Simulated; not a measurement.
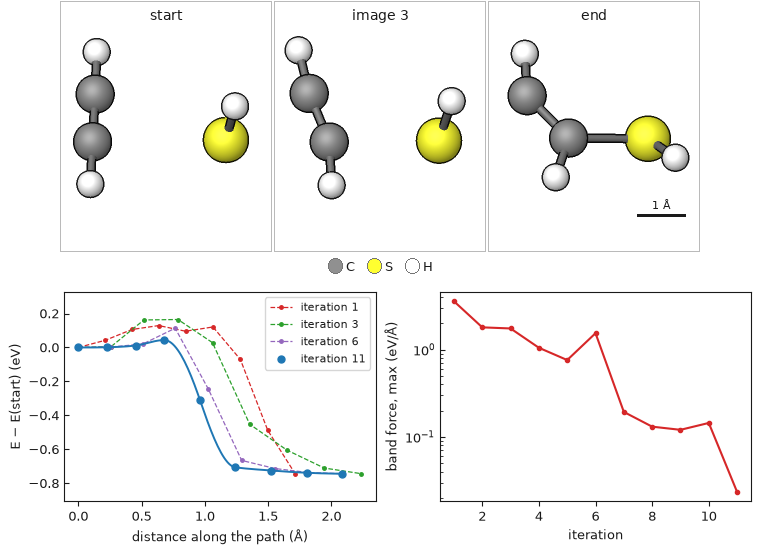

A search for the minimum-energy path of C₂H₃S (multiplicity 2), made up at the start of C$_{2}$H$_{2}$ and HS by the nudged elastic band. Images are numbered from 0 (start) to 8 (end). The plot follows the band through its iterations. The picture is a ball-and-stick view, seen at a tilt.

Theory: UKS PBE0-D4/cc-pVDZ. Run with 7 movable images; climbing image; force threshold 0.05 eV/Å; iteration limit 60; starting path through a guess of the saddle point.

### Judge this run.

The result is final at these settings. The band converged in 11 iterations. The largest component of the band force went from 3.6 to 0.023 eV/Å. The climbing image converged on the top of the path. Its vibrational analysis gives one imaginary mode (274i cm⁻¹), as a transition state must have. The first iteration put the highest image at 0.13 eV. The energy climbs by 0.04 eV to image 3 and then falls by 0.79 eV, so the end point sits at −0.74 eV.

Limits of the set-up: the start holds two separate molecules, 3.0 Å apart at their closest, whose relative position is a soft coordinate.

Wall-clock times: PBE0-D4/cc-pVDZ vibrational analysis, 17 s; PBE0-D4/cc-pVDZ path search (6 atoms), 64 s. They ran on 2 threads of Intel Xeon 6975P-C (Granite Rapids). The times give a sense of scale, and aren't a controlled comparison. The hosts were shared, so the times are rough. The program was a development build.
